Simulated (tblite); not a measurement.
## C2H12SSi4: geometry relaxation (part 1 of 4)

- system: C2H12SSi4
- method: GFN2-xTB geometry optimisation, gas phase (tblite 0.8.0)

It belongs to a series of runs on one base structure; here: H on Si replaced by SSiH3.

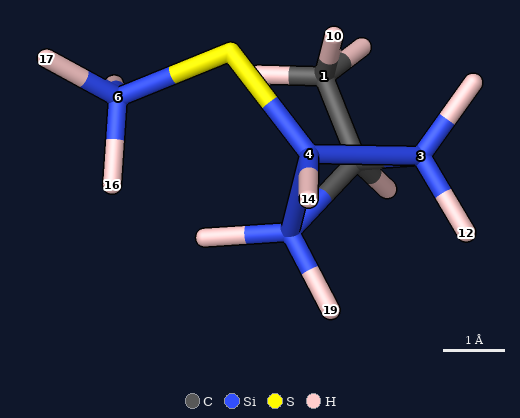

The structure as given in the input (stick view, seen at a tilt; atoms are numbered from 1 in the order of the input). Bond lengths as drawn: C–C 1.51 Å, C–H 1.11 to 1.13 Å, C–Si 1.85 to 1.86 Å, H–Si 1.45 to 1.48 Å, Si–Si 2.19 to 2.25 Å and S–Si 2.13 to 2.15 Å.

The input
```
{"job": {"kind": "relax", "xc": "GFN2-xTB", "basis": "xTB"}, "charge": 0, "multiplicity": 1}
C     -1.077200    -0.632300     1.137200
C     -1.015300    -1.278700    -0.224400
Si    -1.881900    -0.176100    -1.444100
Si    -0.121100     1.124400    -1.456000
S      0.387100     2.158900     0.330000
Si     2.312000     1.411500     0.917800
Si     0.530100    -1.016400    -1.205900
H     -1.903500    -1.121400     1.726500
H     -0.131300    -0.653800     1.708900
H     -1.421600     0.437900     1.038600
H     -1.351800    -2.339000    -0.232800
H     -2.050300    -0.828700    -2.760500
H     -3.139500     0.351200    -0.882900
H      0.277500     1.729600    -2.716300
H      2.168000     0.367100     1.940800
H      2.986300     0.850200    -0.254400
H      3.180900     2.488700     1.431200
H      1.803100    -1.187900    -0.509700
H      0.438600    -1.676000    -2.506200
```

The first line tells a small driver script what to run in tblite; the rest is the geometry in Å.

Run on 1 CPU thread, shared host.

Run as:
```bash
OMP_NUM_THREADS=1 python <driver script> task.json out
```

The program's output
```
step      E/eV     max force
  0    -558.05319    4.106
  1    -558.43641    1.155
  2    -558.57506    1.122
  3    -558.74911    0.978
  4    -558.84728    0.766
  5    -558.91217    0.653
  6    -558.96898    0.650
  7    -559.03782    0.629
  8    -559.10312    0.742
  9    -559.15961    0.646
 10    -559.19895    0.357
 11    -559.21872    0.298
 12    -559.23451    0.442
 13    -559.25264    0.406
 14    -559.26596    0.300
 15    -559.27835    0.272
 16    -559.29187    0.392
 17    -559.30372    0.366
 18    -559.31285    0.226
 19    -559.32073    0.232
 20    -559.32932    0.290
 21    -559.34063    0.422
 22    -559.35506    0.393
 23    -559.37087    0.369
 24    -559.38731    0.357
 25    -559.40368    0.292
 26    -559.41694    0.273
 27    -559.42680    0.209
 28    -559.43621    0.226
 29    -559.44748    0.271
 30    -559.46196    0.386
 31    -559.47886    0.341
 32    -559.49409    0.331
 33    -559.50593    0.255
 34    -559.51584    0.319
 35    -559.52430    0.364
 36    -559.53534    0.226
 37    -559.54451    0.221
 38    -559.54849    0.167
 39    -559.55315    0.162
 40    -559.55744    0.137
 41    -559.56172    0.143
 42    -559.56516    0.125
 43    -559.56766    0.143
 44    -559.57011    0.104
 45    -559.57232    0.095
 46    -559.57478    0.125
 47    -559.57766    0.111
 48    -559.58055    0.118
 49    -559.58292    0.124
 50    -559.58494    0.120
 51    -559.58683    0.099
 52    -559.58853    0.077
 53    -559.58981    0.069
 54    -559.59062    0.068
 55    -559.59119    0.061
 56    -559.59173    0.069
 57    -559.59232    0.057
 58    -559.59280    0.056
 59    -559.59319    0.046
 60    -559.59360    0.045
 61    -559.59402    0.048
 62    -559.59443    0.051
 63    -559.59481    0.058
 64    -559.59523    0.059
 65    -559.59573    0.062
 66    -559.59625    0.054
 67    -559.59666    0.052
 68    -559.59699    0.056
 69    -559.59737    0.056
 70    -559.59792    0.068
 71    -559.59864    0.070
 72    -559.59938    0.062
 73    -559.60000    0.052
 74    -559.60051    0.058
 75    -559.60100    0.056
 76    -559.60149    0.050
 77    -559.60190    0.055
 78    -559.60229    0.053
 79    -559.60279    0.060
 80    -559.60348    0.084
 81    -559.60437    0.084
 82    -559.60526    0.065
 83    -559.60599    0.059
 84    -559.60648    0.072
 85    -559.60726    0.064
 86    -559.60804    0.068
 87    -559.60879    0.060
 88    -559.60928    0.062
 89    -559.60978    0.057
 90    -559.61033    0.045
 91    -559.61085    0.048
 92    -559.61122    0.045
 93    -559.61156    0.043
 94    -559.61193    0.054
 95    -559.61244    0.066
 96    -559.61303    0.061
 97    -559.61378    0.091
 98    -559.61461    0.092
 99    -559.61571    0.085
100    -559.61658    0.088
101    -559.61791    0.091
102    -559.61900    0.105
103    -559.61948    0.140
104    -559.62095    0.111
105    -559.62208    0.096
106    -559.62486    0.092
107    -559.62687    0.108
108    -559.63016    0.112
109    -559.63211    0.115
110    -559.63149    0.165
111    -559.63478    0.063
112    -559.63545    0.046
113    -559.63651    0.061
114    -559.63699    0.073
115    -559.63814    0.077
116    -559.64025    0.071
117    -559.64205    0.079
118    -559.64378    0.103
119    -559.64522    0.088
120    -559.64638    0.067
121    -559.64710    0.068
122    -559.64768    0.113
123    -559.64859    0.062
124    -559.64960    0.048
125    -559.65054    0.066
126    -559.65155    0.087
127    -559.65252    0.077
128    -559.65344    0.053
129    -559.65405    0.036
130    -559.65436    0.052
131    -559.65468    0.057
132    -559.65527    0.048
133    -559.65582    0.047
134    -559.65642    0.057
135    -559.65694    0.056
136    -559.65735    0.055
137    -559.65763    0.031
138    -559.65786    0.031
139    -559.65807    0.031
140    -559.65830    0.028
141    -559.65855    0.032
142    -559.65885    0.040
143    -559.65916    0.037
144    -559.65941    0.029
145    -559.65956    0.031
146    -559.65967    0.025
147    -559.65980    0.032
148    -559.65997    0.032
149    -559.66012    0.027
150    -559.66023    0.029
151    -559.66031    0.025
152    -559.66039    0.016
153    -559.66045    0.017
154    -559.66050    0.016
155    -559.66054    0.017
156    -559.66060    0.018
157    -559.66069    0.021
158    -559.66083    0.034
159    -559.66099    0.039
160    -559.66115    0.029
161    -559.66129    0.022
162    -559.66142    0.022
163    -559.66154    0.029
164    -559.66169    0.034
165    -559.66187    0.031
166    -559.66204    0.024
167    -559.66219    0.023
168    -559.66232    0.029
169    -559.66246    0.034
170    -559.66265    0.037
171    -559.66286    0.032
172    -559.66305    0.026
173    -559.66316    0.023
174    -559.66328    0.023
175    -559.66341    0.023
176    -559.66362    0.028
177    -559.66386    0.029
178    -559.66409    0.030
179    -559.66426    0.028
180    -559.66440    0.022
181    -559.66451    0.022
182    -559.66462    0.021
183    -559.66474    0.025
184    -559.66484    0.025
185    -559.66491    0.021
186    -559.66499    0.017
187    -559.66507    0.018
188    -559.66515    0.020
189    -559.66522    0.018
190    -559.66528    0.016
191    -559.66532    0.013
192    -559.66536    0.013
193    -559.66541    0.019
194    -559.66549    0.023
195    -559.66558    0.023
196    -559.66567    0.016
197    -559.66575    0.023
198    -559.66584    0.029
199    -559.66595    0.043
200    -559.66610    0.048
201    -559.66627    0.033
202    -559.66653    0.030
203    -559.66663    0.033
204    -559.66681    0.036
205    -559.66696    0.026
206    -559.66704    0.016
207    -559.66710    0.018
208    -559.66716    0.026
209    -559.66724    0.031
210    -559.66743    0.037
211    -559.66763    0.036
212    -559.66790    0.043
213    -559.66808    0.033
214    -559.66823    0.032
215    -559.66834    0.023
216    -559.66846    0.020
217    -559.66853    0.019
218    -559.66859    0.020
219    -559.66864    0.020
220    -559.66871    0.020
221    -559.66879    0.024
222    -559.66886    0.024
223    -559.66894    0.027
224    -559.66901    0.033
225    -559.66909    0.033
226    -559.66915    0.023
227    -559.66920    0.015
228    -559.66924    0.015
229    -559.66928    0.012
230    -559.66931    0.012
231    -559.66933    0.014
232    -559.66936    0.015
233    -559.66939    0.014
234    -559.66942    0.014
235    -559.66945    0.012
236    -559.66949    0.015
237    -559.66953    0.021
238    -559.66959    0.024
239    -559.66966    0.032
240    -559.66974    0.033
241    -559.66987    0.030
242    -559.66997    0.039
243    -559.67017    0.043
244    -559.67032    0.038
245    -559.67036    0.048
246    -559.67059    0.027
247    -559.67069    0.023
248    -559.67089    0.022
249    -559.67098    0.020
250    -559.67109    0.015
251    -559.67114    0.013
252    -559.67119    0.013
253    -559.67124    0.015
254    -559.67130    0.014
255    -559.67136    0.021
256    -559.67144    0.019
257    -559.67152    0.022
258    -559.67161    0.020
259    -559.67168    0.020
260    -559.67175    0.025
261    -559.67182    0.025
262    -559.67191    0.025
263    -559.67198    0.024
264    -559.67206    0.022
265    -559.67213    0.020
266    -559.67221    0.020
267    -559.67227    0.020
268    -559.67233    0.018
269    -559.67238    0.020
270    -559.67243    0.016
271    -559.67247    0.016
272    -559.67250    0.016
273    -559.67252    0.015
274    -559.67255    0.017
275    -559.67259    0.015
276    -559.67261    0.010
277    -559.67263    0.009
```

Trajectory as extended XYZ (Å, eV, eV/Å), 43 of the 278 frames kept, from step=0 to step=277
```
19
Properties=species:S:1:pos:R:3:forces:R:3 step=0 energy=-558.05319
C    -1.0772   -0.6323    1.1372   -1.2180   0.3530   0.9650
C    -1.0153   -1.2787   -0.2244   -0.6110  -1.7780   0.2170
Si   -1.8819   -0.1761   -1.4441   -4.0550   0.0740  -0.6420
Si   -0.1211    1.1244   -1.4560    1.6340   1.5500  -1.1040
S     0.3871    2.1589    0.3300    0.3780   0.8290   0.4150
Si    2.3120    1.4115    0.9178    0.7020   0.0350   0.1730
Si    0.5301   -1.0164   -1.2059    2.6970  -0.6990  -0.2350
H    -1.9035   -1.1214    1.7265    0.9510   0.3540  -0.2890
H    -0.1313   -0.6538    1.7089   -0.5820  -0.1140  -0.2730
H    -1.4216    0.4379    1.0386    0.5630  -1.0040   0.3220
H    -1.3518   -2.3390   -0.2328    0.1500   0.5660   0.3860
H    -2.0503   -0.8287   -2.7605   -0.1110   0.1510   0.2740
H    -3.1395    0.3512   -0.8829   -0.1240  -0.2080  -0.1820
H     0.2775    1.7296   -2.7163    0.0980   0.4980   0.0180
H     2.1680    0.3671    1.9408   -0.1200   0.1950  -0.1150
H     2.9863    0.8502   -0.2544   -0.1110   0.1200   0.0290
H     3.1809    2.4887    1.4312   -0.4670  -0.1060  -0.0930
H     1.8031   -1.1879   -0.5097    0.0720  -0.5480   0.0390
H     0.4386   -1.6760   -2.5062    0.1540  -0.2690   0.0950
19
Properties=species:S:1:pos:R:3:forces:R:3 step=7 energy=-559.03782
C    -1.1200   -0.6757    1.1188   -0.0030   0.1920   0.4810
C    -1.0464   -1.2901   -0.2890    0.0300   0.0830   0.3640
Si   -2.0732   -0.1148   -1.4331   -0.3280   0.1000  -0.1250
Si   -0.0507    1.1243   -1.5606    0.0990   0.1300  -0.0740
S     0.5121    2.2867    0.2899   -0.1740  -0.0020  -0.5190
Si    2.3500    1.4355    0.9218    0.2570   0.1020   0.0600
Si    0.6736   -1.0547   -1.1720    0.1280  -0.1410   0.0640
H    -1.8762   -1.1559    1.7591    0.1410   0.0780  -0.4110
H    -0.1813   -0.7308    1.6744    0.0380  -0.1940  -0.1250
H    -1.3713    0.3906    1.0789    0.0430  -0.2200   0.0440
H    -1.3459   -2.3320   -0.1760   -0.0580  -0.0180  -0.3110
H    -2.1583   -0.8082   -2.7582   -0.2620   0.2900   0.3810
H    -3.3827    0.3535   -0.8682    0.4590  -0.3120  -0.2960
H     0.3394    1.9309   -2.7482   -0.0500   0.0260   0.3940
H     2.1369    0.3931    1.9324   -0.0300   0.1380  -0.1160
H     2.9865    0.8736   -0.2717    0.0330   0.0740   0.1100
H     3.1341    2.5449    1.4558   -0.1000  -0.0730   0.0010
H     1.9321   -1.3975   -0.4499   -0.4640  -0.1850  -0.1990
H     0.5317   -1.7643   -2.4659    0.2400  -0.0670   0.2770
19
Properties=species:S:1:pos:R:3:forces:R:3 step=13 energy=-559.25264
C    -1.1028   -0.6958    1.1411    0.0450  -0.0380  -0.0230
C    -1.0536   -1.2598   -0.2851    0.0770  -0.0190  -0.0180
Si   -2.0924   -0.0701   -1.4132    0.4020   0.0440   0.0300
Si   -0.0215    1.0982   -1.6084   -0.0220   0.1750   0.1040
S     0.5644    2.3407    0.1448   -0.0580   0.0300   0.0020
Si    2.3602    1.4858    0.9036   -0.0600   0.0730  -0.0660
Si    0.6848   -1.0724   -1.1431   -0.1430  -0.1110  -0.0450
H    -1.8833   -1.1821    1.7189   -0.0540  -0.0570   0.0490
H    -0.1600   -0.8215    1.6694    0.0030  -0.1130   0.0620
H    -1.3315    0.3679    1.1329    0.1120   0.0520   0.0680
H    -1.3662   -2.3033   -0.2445   -0.0820   0.0090  -0.0930
H    -2.3027   -0.7325   -2.6934   -0.0910  -0.0920  -0.2610
H    -3.4103    0.2862   -0.9152   -0.1500   0.0930   0.1960
H     0.3537    2.0422   -2.6660   -0.0190  -0.0260  -0.0780
H     2.1062    0.4478    1.8968   -0.0910   0.0180  -0.0010
H     3.0203    0.9012   -0.2547    0.1510  -0.0120  -0.0270
H     3.1026    2.5849    1.4827    0.0220   0.1080   0.0330
H     1.8754   -1.5611   -0.4447   -0.0400  -0.0120   0.1940
H     0.6469   -1.8469   -2.3839   -0.0020  -0.1240  -0.1270
19
Properties=species:S:1:pos:R:3:forces:R:3 step=20 energy=-559.32932
C    -1.0800   -0.7369    1.1530    0.0290  -0.1030  -0.1670
C    -1.0550   -1.2553   -0.2991   -0.0490   0.0240  -0.1520
Si   -2.0711   -0.0369   -1.4354    0.2240  -0.0420   0.1800
Si    0.0048    1.1201   -1.6047   -0.0110  -0.1860  -0.1230
S     0.5668    2.4023    0.1142    0.1350  -0.0970  -0.0090
Si    2.3687    1.5397    0.8743   -0.1050   0.0590   0.0090
Si    0.6779   -1.1243   -1.1650   -0.1120   0.1450   0.0550
H    -1.8938   -1.2015    1.7046   -0.0600   0.0060   0.0010
H    -0.1570   -0.9423    1.6969   -0.0140  -0.1300  -0.0970
H    -1.2365    0.3413    1.1906    0.0690  -0.0440  -0.0240
H    -1.4252   -2.2820   -0.3124   -0.0070   0.0260   0.0670
H    -2.3831   -0.6960   -2.7167    0.0580   0.0480   0.0230
H    -3.3722    0.2886   -0.8569   -0.0750   0.1270   0.1010
H     0.3459    2.0680   -2.6819   -0.0110  -0.1130   0.0110
H     2.0360    0.5101    1.8551   -0.0240   0.0310  -0.0230
H     3.1054    0.9314   -0.2340   -0.0170   0.0870   0.0310
H     3.0782    2.6437    1.4947    0.0020   0.0390  -0.0160
H     1.7907   -1.6217   -0.3410   -0.0220   0.0390   0.0150
H     0.6897   -1.9392   -2.3982   -0.0090   0.0840   0.1200
19
Properties=species:S:1:pos:R:3:forces:R:3 step=26 energy=-559.41694
C    -1.0514   -0.8416    1.1187   -0.0570   0.0270   0.1170
C    -1.0872   -1.2716   -0.3472   -0.1540  -0.0750   0.0270
Si   -2.0571    0.0291   -1.3928   -0.2710  -0.0250  -0.0260
Si    0.0390    1.0688   -1.6557    0.0190   0.1210   0.1150
S     0.6020    2.4197    0.0078   -0.0750   0.1280  -0.0930
Si    2.3735    1.6359    0.8692   -0.0020  -0.0320  -0.0020
Si    0.6575   -1.1489   -1.1395    0.1240  -0.0630   0.0210
H    -1.9270   -1.2149    1.6461   -0.0600   0.0610   0.0210
H    -0.1722   -1.2388    1.6252   -0.0140   0.0020   0.0600
H    -1.0452    0.2448    1.2186    0.1120  -0.0820   0.0350
H    -1.5110   -2.2725   -0.3662    0.0190  -0.1490  -0.1540
H    -2.4194   -0.5887   -2.6909   -0.0240   0.1060   0.1680
H    -3.3078    0.3988   -0.7053    0.1160   0.0570  -0.1100
H     0.3388    2.0116   -2.7369    0.0660  -0.0880  -0.1450
H     1.9196    0.6066    1.7950    0.1190  -0.0070   0.0820
H     3.2016    1.0499   -0.1819   -0.0120  -0.0040  -0.0090
H     3.0437    2.7615    1.4969   -0.0600  -0.0080   0.0350
H     1.6599   -1.6504   -0.1874    0.1040   0.0670  -0.0590
H     0.7327   -1.9899   -2.3355    0.0500  -0.0370  -0.0830
19
Properties=species:S:1:pos:R:3:forces:R:3 step=33 energy=-559.50593
C    -1.0550   -0.9620    1.1119    0.0100  -0.0050   0.0520
C    -1.1414   -1.3265   -0.3733    0.2290   0.0010   0.0590
Si   -2.0695    0.0771   -1.3143   -0.1180   0.0720  -0.1440
Si    0.0351    1.0528   -1.6612    0.1280   0.0510   0.0960
S     0.6344    2.5218   -0.1129   -0.0010  -0.0770  -0.0690
Si    2.3440    1.7130    0.8576    0.0890   0.0060   0.0360
Si    0.6382   -1.1744   -1.1143    0.1990   0.0270  -0.1120
H    -1.9942   -1.1622    1.6303    0.1040  -0.0180  -0.0250
H    -0.2476   -1.5093    1.6013   -0.1950  -0.1350   0.0950
H    -0.8243    0.0985    1.2425   -0.0730  -0.0660  -0.0590
H    -1.5563   -2.3320   -0.4874   -0.0560   0.1440   0.1250
H    -2.4928   -0.4521   -2.6151   -0.1190  -0.0270  -0.0500
H    -3.2573    0.5774   -0.6229   -0.0150   0.0030   0.0490
H     0.3836    1.8387   -2.8593    0.0030  -0.1170   0.0670
H     1.9275    0.6828    1.8068   -0.0120   0.0430  -0.0540
H     3.2472    1.1501   -0.1429   -0.0610  -0.0230  -0.0160
H     2.9600    2.8463    1.5235   -0.0440   0.0430   0.0310
H     1.6515   -1.6082   -0.1272   -0.0670   0.0530  -0.1440
H     0.8071   -2.0226   -2.3049   -0.0040   0.0240   0.0610
19
Properties=species:S:1:pos:R:3:forces:R:3 step=40 energy=-559.55744
C    -1.0472   -1.0670    1.1076   -0.0480   0.0290  -0.0050
C    -1.1430   -1.3304   -0.3969    0.1060  -0.0330   0.0250
Si   -2.0753    0.1238   -1.2817    0.1050   0.0680  -0.0300
Si    0.0648    1.0327   -1.6512   -0.0810  -0.0040  -0.1040
S     0.6842    2.5814   -0.2257    0.0420   0.0180   0.0470
Si    2.3478    1.7986    0.8501    0.0080   0.0130   0.0250
Si    0.6535   -1.1737   -1.1267   -0.0510  -0.1270   0.0130
H    -2.0180   -1.1334    1.5934   -0.0910   0.0220  -0.0270
H    -0.3847   -1.7754    1.6087   -0.0290   0.0120  -0.0990
H    -0.6566   -0.0641    1.2753    0.0080   0.0060   0.1200
H    -1.6071   -2.3061   -0.5438    0.0090  -0.0350  -0.0150
H    -2.6176   -0.3452   -2.5638   -0.0360  -0.0390   0.0140
H    -3.1964    0.6971   -0.5348    0.0020  -0.0320   0.0730
H     0.4238    1.6740   -2.9224    0.0390   0.0090   0.0200
H     1.9015    0.7677    1.7824   -0.0410   0.0070  -0.0330
H     3.2806    1.2274   -0.1145    0.0130   0.0070   0.0000
H     2.8769    2.9504    1.5582    0.0040   0.0220  -0.0250
H     1.6256   -1.5812   -0.1039    0.0800   0.0030  -0.0190
H     0.8774   -2.0673   -2.2722   -0.0400   0.0520   0.0210
```

Cost: the GFN2-xTB geometry optimisation behind this (19 atoms in its input) took 6.2 s (wall time) on one thread of Arm Neoverse N1, with a peak memory of 0.18 GiB. The machine was shared with other jobs, which can slow a run.
